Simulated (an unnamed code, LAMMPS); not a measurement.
# Glassy 29TiO2-71Al2O3 (mol %) (137 atoms): cheaper and dearer calculations compared, part 3 of 4

Aim: see how far forces, energy, pressure and gap of glassy 29TiO2-71Al2O3 (mol %) (137 atoms) move when the settings change, and what each change costs. A setting counts as converged where the r.m.s. difference of forces stays under 1 % of the r.m.s. force.

unnamed code; Kohn-Sham DFT, PBE, PAW (set soft_2), plane waves.

The cell: 9 Ti, 44 Al and 84 O. The quench rate of 100 K/ps far exceeds what a furnace or splat quench reaches. The starting topology of bonds comes from the classical model. Only the Γ point is sampled in the main run, in a cell whose shortest periodic width is 11 Å.

So far. Step 7 (Functional LDA): Forces differ from the reference by 118 meV/Å r.m.s., 11 % of their size; the pressure by -10 GPa and the gap by -0.054 eV. Step 8 (Support functions low): Forces differ from the reference by 1.1 meV/Å r.m.s., 0.10 % of their size, well within a tolerance of 1 %; the energy by -4.8 meV/atom. It took 3.9 min and 16 cycles; the reference's time can't be set against it, since the two runs asked for unlike analyses.

## 9. Cutoff 350 eV

The basis is cut, and this run measures the price in accuracy. It goes from 420 to 350 eV.

This step: Kohn-Sham DFT, PBE, PAW (set soft_2), plane waves (unnamed code).

input.yaml reads:

```yaml
crystal:
  lattice:
    - [11.33062, 0.0, 0.0]
    - [0.0, 11.33062, 0.0]
    - [0.0, 0.0, 11.33062]
  atoms:
    [... the 137 atom lines of step 3 ...]
kpoints:
  mp_grid: { grid: [1, 1, 1] }
hamiltonian:
  xc: pbe
scf:
  occupations: { method: fixed }
output:
  forces: true
  stress: true
  populations: true
  dos:
    method: { smearing: { sigma: 0.08 } }
    de: 0.1
    projected: { site_lists: { Al: [Al], O: [O], Ti: [Ti] } }
  eigenvalues: true
basis:
  ecutwfc: "350 eV"
```

The run is started by

```bash
dft run input.yaml --threads 8 --pin off --max-ram 15872MiB --backend cpu --events-out ev --progress --plain --runs-dir out
```

Numbers of over 12 decimals in the logs are rounded to 6 here.

Log:

```text
Warning: basis.ecutwfc = 350 eV is below the records' recommended 420 eV, and the density's cutoff is lower with it unless basis.ecutrho_ratio is high enough to keep the records' density cutoff: compare with a run at a higher cutoff
[...]
Crystal: 137 atoms, lattice volume = 1454.658 Å³
Basis set: ecut = 350 eV, 21631 PW (Γ), exchange–correlation on 144×144×144 points (8 copies of the dense FFT grid, shifted against one another)
Bands: 509, of which v1, the nominal top of the filled ones, is band 372 counted from 1 (371 counted from 0)
Symmetry: 1 space group operations
[...]
k-points: 1
[...]
SCF iter   1: F=—  HF=-93973.675325 eV  |F-HF|=—  |Δ(HF+E_count)|=         —  Δρ=6.71e-3  dr2=3.01e-1  ethr=1.77e-3  ⟨swp⟩=5.0  Hψ=1790  notcnv=0  defer=133
[...]
SCF iter  11: F=—  HF=-93973.717418 eV  |F-HF|=—  |Δ(HF+E_count)|=   8.17e-8  Δρ=2.68e-6  dr2=1.01e-7  ethr=9.76e-11  ⟨swp⟩=2.0  Hψ=737  notcnv=0  defer=134
SCF iter  12: F=-93973.717418 eV  HF=-93973.717418 eV  |F-HF|=1.91e-8  |Δ(HF+E_count)|=   4.14e-8  Δρ=1.30e-6  dr2=2.33e-8  ethr=1.34e-11  ⟨swp⟩=15.0  Hψ=2898  notcnv=0
SCF 1 converged in 12 iterations: F = -93973.717418 eV  dr2 = 2.33e-8
[...]
SCF converged after 12 iterations
Free energy (F): -93973.717418 eV
[...]
Internal energy: -93973.717418 eV  (E = F + TS)
E sigma→0 (E₀):  -93973.717418 eV
Fermi energy:    6.396889 eV
[...]
Σ components = -93973.717418   (vs F -93973.717418, Δ=0.00e0)
--- Forces (eV/Å), atoms counted from 1 ---
  atom   1  Ti     0.17770176     1.07719767    -0.63770286
  atom   2  Ti    -0.73400396     1.02960647     0.17492763
  atom   3  Ti    -0.13532654    -0.73206399     1.24152489
  atom   4  Ti    -1.32006553    -0.15660416    -1.37275587
[...]
atom 137  O     -0.54166363    -0.37116037     1.02822259
  max |Σ_I F_I| component: 4.50e-4 eV/Å
--- Stress (GPa, compression-positive) ---
        9.285061      -0.967234      -0.523435
       -0.967230      10.809134       1.190456
       -0.523433       1.190456      11.996974
  P = ⅓ Tr σ = 10.6971 GPa (106.971 kbar)
--- Band table (eV) ---
[...]
--- Löwdin populations: 137 sites ---
  site symbol       q [e]
     0     Ti     10.5618
     1     Ti     10.5985
     2     Ti     10.4971
[...]
136      O      6.6607
  spilling = 0.006814 (of n_electrons = 744.000000)
```

It took 29 s on 8 threads of Arm Neoverse N1, shared host; peak memory 1.8 GiB; 3.7 min of CPU time.

The program notes that the cutoff lies under the one recommended for these potentials.

Forces differ from the reference by 12 meV/Å r.m.s., 1.1 % of their size, over a tolerance of 1 %; the energy by +55 meV/atom, the pressure by -0.15 GPa and the gap by -0.0052 eV.

## 10. Functional BLYP

BLYP pairs Becke exchange with LYP correlation, a common choice for molecules and liquids; it tends to underbind solids.

This step: Kohn-Sham DFT, BLYP, PAW (set soft_2), plane waves (unnamed code).

input.yaml, the sections that differ from step 9:

```yaml
hamiltonian:
  xc: blyp
output:
  forces: true
  stress: true
  populations: true
  dos:
    method: { smearing: { sigma: 0.1 } }
    de: 0.1
    projected: { site_lists: { Al: [Al], O: [O], Ti: [Ti] } }
  eigenvalues: true
# crystal, kpoints, scf: as in step 9
# basis: removed
```

Log:

```text
[...]
Crystal: 137 atoms, lattice volume = 1454.658 Å³
Basis set: ecut = 420 eV, 28425 PW (Γ), exchange–correlation on 160×160×160 points (8 copies of the dense FFT grid, shifted against one another)
Bands: 509, of which v1, the nominal top of the filled ones, is band 372 counted from 1 (371 counted from 0)
Symmetry: 1 space group operations
[...]
k-points: 1
[...]
SCF iter   1: F=—  HF=-94361.782077 eV  |F-HF|=—  |Δ(HF+E_count)|=         —  Δρ=1.92e-2  dr2=3.71e0  ethr=1.77e-3  ⟨swp⟩=5.0  Hψ=1790  notcnv=0  defer=134
[...]
SCF iter  11: F=—  HF=-94360.743808 eV  |F-HF|=—  |Δ(HF+E_count)|=   6.84e-8  Δρ=4.86e-6  dr2=3.85e-7  ethr=1.93e-10  ⟨swp⟩=2.0  Hψ=748  notcnv=0  defer=133
SCF iter  12: F=-94360.743808 eV  HF=-94360.743808 eV  |F-HF|=3.71e-8  |Δ(HF+E_count)|=   5.42e-8  Δρ=2.30e-6  dr2=8.39e-8  ethr=1.34e-11  ⟨swp⟩=14.0  Hψ=3249  notcnv=0
SCF 1 converged in 12 iterations: F = -94360.743808 eV  dr2 = 8.39e-8
[...]
SCF converged after 12 iterations
Free energy (F): -94360.743808 eV
[...]
Internal energy: -94360.743808 eV  (E = F + TS)
E sigma→0 (E₀):  -94360.743808 eV
Fermi energy:    6.713310 eV
[...]
Σ components = -94360.743808   (vs F -94360.743808, Δ=0.00e0)
--- Forces (eV/Å), atoms counted from 1 ---
  atom   1  Ti     0.15585054     1.07169477    -0.69899630
  atom   2  Ti    -0.80109552     1.02855640     0.28165043
  atom   3  Ti    -0.16491211    -0.78592676     1.23133473
  atom   4  Ti    -1.34450867    -0.17408756    -1.42102181
[...]
atom 137  O     -0.46403869    -0.40210488     1.21974635
  max |Σ_I F_I| component: 1.11e-4 eV/Å
--- Stress (GPa, compression-positive) ---
       12.412545      -1.036111      -0.524430
       -1.036121      13.918336       1.099474
       -0.524427       1.099473      15.312139
  P = ⅓ Tr σ = 13.8810 GPa (138.810 kbar)
--- Band table (eV) ---
[...]
--- Löwdin populations: 137 sites ---
  site symbol       q [e]
     0     Ti     10.5568
     1     Ti     10.5931
     2     Ti     10.4931
[...]
136      O      6.6693
  spilling = 0.006821 (of n_electrons = 744.000000)
```

The job ended after 37 s (8 threads; peak memory 2.3 GiB).

Forces differ from the reference by 69 meV/Å r.m.s., 6.6 % of their size; the pressure by +3.0 GPa and the gap by -0.053 eV.

## 11. Cutoff 500 eV

The basis is enlarged, to see how much basis error the reference still holds. It goes from 420 to 500 eV.

This step: Kohn-Sham DFT, PBE, PAW (set soft_2), plane waves (unnamed code).

input.yaml, the sections that differ from step 10:

```yaml
hamiltonian:
  xc: pbe
output:
  forces: true
  stress: true
  populations: intrinsic
  dos:
    method: { smearing: { sigma: 0.08 } }
    de: 0.1
    projected: { site_lists: { Al: [Al], O: [O], Ti: [Ti] } }
  eigenvalues: true
basis:
  ecutwfc: "500 eV"
# crystal, kpoints, scf: as in step 10
```

Log:

```text
[...]
Crystal: 137 atoms, lattice volume = 1454.658 Å³
Basis set: ecut = 500 eV, 37073 PW (Γ), exchange–correlation on 180×180×180 points (8 copies of the dense FFT grid, shifted against one another)
Bands: 509, of which v1, the nominal top of the filled ones, is band 372 counted from 1 (371 counted from 0)
Symmetry: 1 space group operations
[...]
k-points: 1
[...]
SCF iter   1: F=—  HF=-93981.733637 eV  |F-HF|=—  |Δ(HF+E_count)|=         —  Δρ=3.98e-3  dr2=2.33e-1  ethr=1.77e-3  ⟨swp⟩=5.0  Hψ=1800  notcnv=0  defer=134
[...]
SCF iter  10: F=—  HF=-93981.706157 eV  |F-HF|=—  |Δ(HF+E_count)|=   7.79e-7  Δρ=5.10e-6  dr2=4.36e-7  ethr=2.18e-10  ⟨swp⟩=2.0  Hψ=748  notcnv=0  defer=134
SCF iter  11: F=-93981.706157 eV  HF=-93981.706157 eV  |F-HF|=2.18e-8  |Δ(HF+E_count)|=   1.82e-7  Δρ=2.07e-6  dr2=6.66e-8  ethr=1.34e-11  ⟨swp⟩=14.0  Hψ=3277  notcnv=0
SCF 1 converged in 11 iterations: F = -93981.706157 eV  dr2 = 6.66e-8
[...]
SCF converged after 11 iterations
Free energy (F): -93981.706157 eV
[...]
Internal energy: -93981.706157 eV  (E = F + TS)
E sigma→0 (E₀):  -93981.706157 eV
Fermi energy:    6.397012 eV
[...]
Σ components = -93981.706157   (vs F -93981.706157, Δ=0.00e0)
--- Forces (eV/Å), atoms counted from 1 ---
  atom   1  Ti     0.17706460     1.08565329    -0.66902234
  atom   2  Ti    -0.74649613     1.03261546     0.18599712
  atom   3  Ti    -0.12416918    -0.73297671     1.22576836
  atom   4  Ti    -1.32657808    -0.15196966    -1.37813255
[...]
atom 137  O     -0.52949982    -0.35945435     1.04117387
  max |Σ_I F_I| component: 6.10e-5 eV/Å
--- Stress (GPa, compression-positive) ---
        9.474835      -0.981342      -0.519595
       -0.981339      10.960798       1.175080
       -0.519593       1.175080      12.143677
  P = ⅓ Tr σ = 10.8598 GPa (108.598 kbar)
--- Band table (eV) ---
[...]
--- intrinsic populations: 137 sites ---
  site symbol       q [e]
     0     Ti     10.5778
     1     Ti     10.6136
     2     Ti     10.5140
[...]
136      O      6.6996
  spilling = 0.000000 (of n_electrons = 744.000000)
```

It took 45 s on 8 threads; peak memory 2.9 GiB.

Forces differ from the reference by 0.75 meV/Å r.m.s., 0.071 % of their size, well within a tolerance of 1 %; the energy by -3.2 meV/atom.

## 12. What each setting buys

Each row is set against the plane-wave reference (Kohn-Sham DFT, PBE, PAW (set soft_2), plane waves; r.m.s. force component 1.06 eV/Å). Energies are set beside the reference only for runs with its functional, potentials and electron count. The program adds a Pulay correction for the finite basis to its stress, so pressure follows the cutoff otherwise than in a code without one. Times are for 8 threads of Arm Neoverse N1, shared host. The reference's time includes ELF and grids, which some other runs skip.

```csv
run,"Δ force, r.m.s. (meV/Å)",share of r.m.s. force (%),Δ energy (meV/atom),Δ pressure (GPa),Δ gap (eV),cycles,time,host memory (GiB)
reference,-,-,-,-,-,11,46 s,2.2
k-mesh 2×2×2,3.87,0.367,-0.679,0.0081,-0.0019,11,8 min,12
functional HSE06,119,11.2,-,-6.25,1.73,24,11 min,6.3
r2SCAN+rVV10 (500 eV),70.9,6.71,-,-6.34,0.363,12,2.8 min,5.6
functional LDA,118,11.2,-,-10.1,-0.0537,12,35 s,2.1
support functions low,1.11,0.105,-4.80,-0.0076,-5.0e-4,16,3.9 min,4.8
cutoff 350 eV,11.9,1.12,55.1,-0.154,-0.0052,12,29 s,1.8
functional BLYP,69.4,6.58,-,3.03,-0.053,12,37 s,2.3
cutoff 500 eV,0.746,0.0706,-3.23,0.0083,1.0e-4,11,45 s,2.9
```

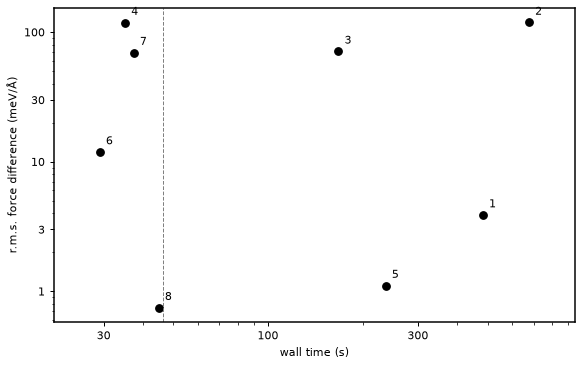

Force difference from the reference against wall time; the dashed line marks the reference's time. Points: 1 k-mesh 2×2×2; 2 functional HSE06; 3 r2SCAN+rVV10 (500 eV); 4 functional LDA; 5 support functions low; 6 cutoff 350 eV; 7 functional BLYP; 8 cutoff 500 eV.

## 13. The reference in detail

The comparisons rest on this run, so its electronic structure is set out here.

Neighbours are counted within 2.49 Å (O-Al), 2.64 Å (O-Ti).

Length of the force by element and coordination:

```
element  coordination  atoms  mean length of the force (eV/Å)  spread  least  most
     Al           all     44                             1.89   0.874  0.329  4.17
     Al             4     24                             2.05    1.03  0.329  4.17
     Al             5     15                             1.72   0.586  0.972  3.34
     Al             6      5                             1.67   0.614  0.926  2.71
      O           all     84                             1.54   0.677  0.409  4.42
      O             2     13                             1.44   0.466  0.765  2.29
      O             3     61                             1.57   0.747  0.409  4.42
      O             4     10                             1.42   0.358  0.641  1.94
     Ti           all      9                             1.76   0.578   1.11  3.05
     Ti             4      1                             1.29       0   1.29  1.29
     Ti             5      4                             1.46   0.303   1.11  1.92
     Ti             6      4                             2.19   0.576   1.43  3.05
```

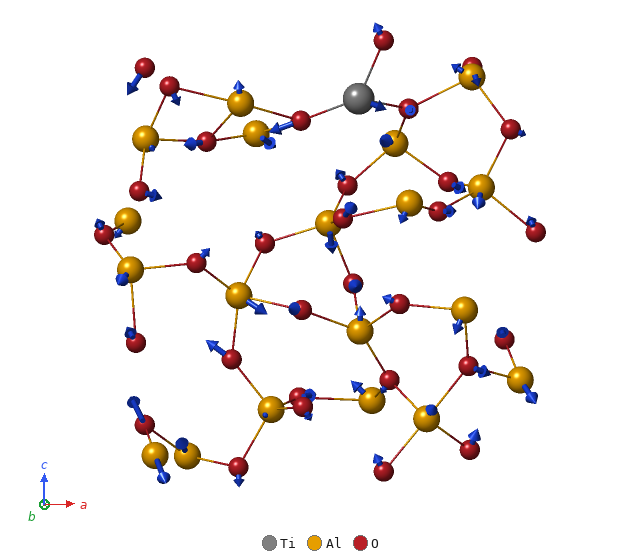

Forces as arrows; the longest in the cell is 4.42 eV/Å. Drawn is a slice 4 Å thick, seen along the normal of the ac plane. Bonds to atoms that aren't drawn are left out.

Löwdin charges by element and coordination (they lack the spilled electrons, 0.038 e an atom on average):

```
element  coordination  atoms  mean charge (e)  spread   least    most
     Al           all     44             1.33  0.0375    1.26    1.41
     Al             4     24             1.35  0.0281    1.30    1.41
     Al             5     15             1.30  0.0216    1.26    1.34
     Al             6      5             1.29  0.0203    1.26    1.32
      O           all     84           -0.787   0.076  -0.887  -0.509
      O             2     13           -0.731   0.111  -0.887  -0.509
      O             3     61           -0.798  0.0633  -0.868  -0.657
      O             4     10           -0.789  0.0562  -0.843  -0.658
     Ti           all      9             1.43  0.0324    1.39    1.50
     Ti             4      1             1.40       0    1.40    1.40
     Ti             5      4             1.43  0.0139    1.42    1.45
     Ti             6      4             1.44  0.0425    1.39    1.50
```

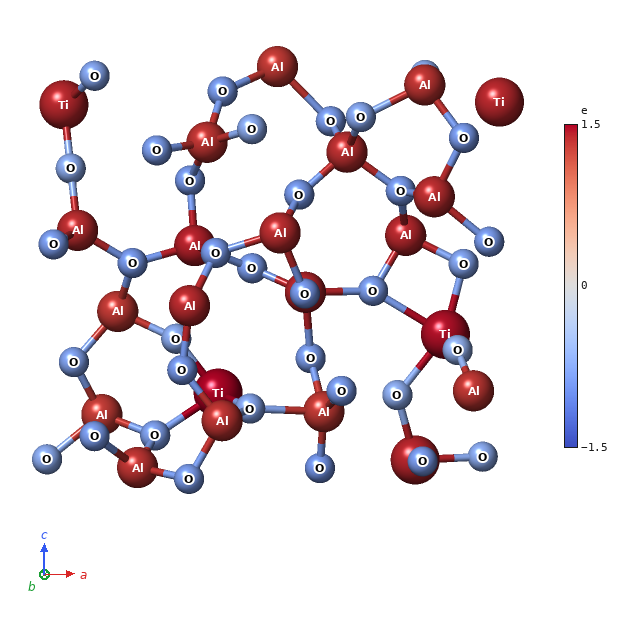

Atoms coloured by Löwdin charge. Drawn is a slice 4 Å thick, seen along the normal of the ac plane. Bonds to atoms that aren't drawn are left out.

States in the cell by windows of 1 eV, zero at the Fermi level; the larger projections on atomic orbitals stand beside the total:

```
from (eV)  to (eV)  total   O p  Ti d  Al p   O s
      -18      -17   60.4   0.3   1.0   8.1  47.7
      -17      -16   51.0   0.3   1.0   5.5  42.3
      -16      -15    2.0   0.0   0.0   0.2   1.7
      -15       -8    0.0   0.0   0.0   0.0   0.0
       -8       -7    5.2   3.9   0.1   0.4   0.1
       -7       -6   44.2  33.1   1.1   3.0   1.0
       -6       -5   56.5  43.1   2.2   5.9   1.3
       -5       -4   79.7  63.2   4.7   7.6   1.3
       -4       -3   92.2  78.1   4.7   5.7   1.1
       -3       -2   90.6  81.0   3.3   3.3   0.9
       -2       -1   81.5  75.9   1.6   1.9   0.6
       -1        0   52.8  50.0   0.8   0.9   0.3
        0        1    1.2   1.2   0.0   0.0   0.0
        1        2    0.0   0.0   0.0   0.0   0.0
        2        3   18.6   2.6  15.0   0.4   0.2
        3        4   31.2   4.7  22.8   1.0   0.9
        4        5   19.9   3.5  12.9   0.9   1.2
```

The curve was stored every 0.10 eV, coarse against its broadening of 0.08 eV, so these counts are rough.

With fixed occupations the program's Fermi level is the highest filled level; weight inside the gap is the broadening of levels at its edges.

Between -26 and -18 eV lie 55 more states.

The stored curve holds about 672 of the 744 electrons; the rest, give or take the few that broadening carries across the Fermi level, lie in deeper levels below its range.

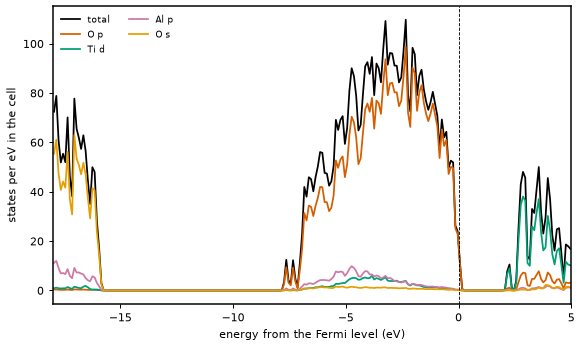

Total and projected density of states, with the broadening of the input.

The levels nearest the highest filled one (over half full), pooled over k-points and spins:

```csv
level less the highest filled one (eV),occupation
-0.276,2
-0.266,2
-0.209,2
-0.183,2
-0.0467,2
0,2
2.22,0
2.66,0
2.72,0
2.75,0
2.80,0
2.86,0
```

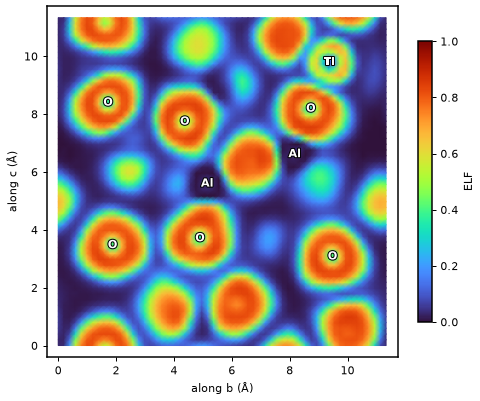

ELF in the bc plane at fractional x = 0.031, with atoms of Ti and Al and O within 0.2 Å of it. It is the smooth field of the valence electrons, not physical close to the nuclei. The map starts off the cell's origin, so that atoms lie inside it.

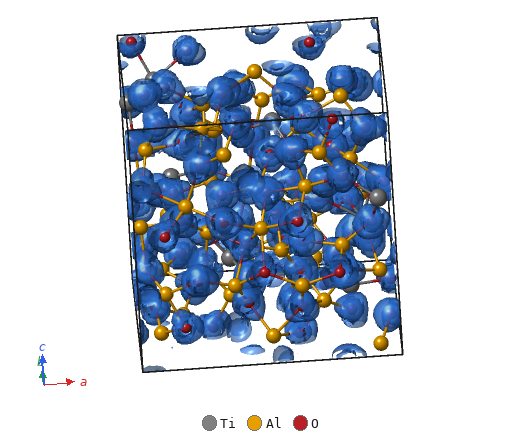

Surface of ELF = 0.8. Bonds to atoms that aren't drawn are left out.

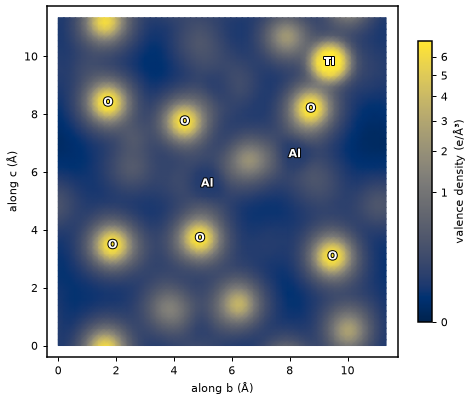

Valence density in the bc plane at fractional x = 0.031, with atoms of Ti and Al and O within 0.2 Å of it. It is the smooth field of the valence electrons, not physical close to the nuclei. The map starts off the cell's origin, so that atoms lie inside it. The colour scale is stretched toward low values.

Mean Löwdin charges: Al +1.33, O -0.79, Ti +1.43 e (they miss 0.71 % of the electrons, so they add up to more than the cell's charge). The largest share in the top eV of filled states is O p (96 % of the projected weight), and in the lowest eV of empty states Ti d (81 % of the projected weight).

[end of part 3 of 4]

[Logs are printed without paths, hosts, clocks, repeated set-up lines and the standing remarks that a program may print on its own settings, such as how far it seeks lower states.]

[Hosts, paths, dates, database ids (printed as entryN), source tags and the programs' standing remarks are cut or masked in the printed files.]
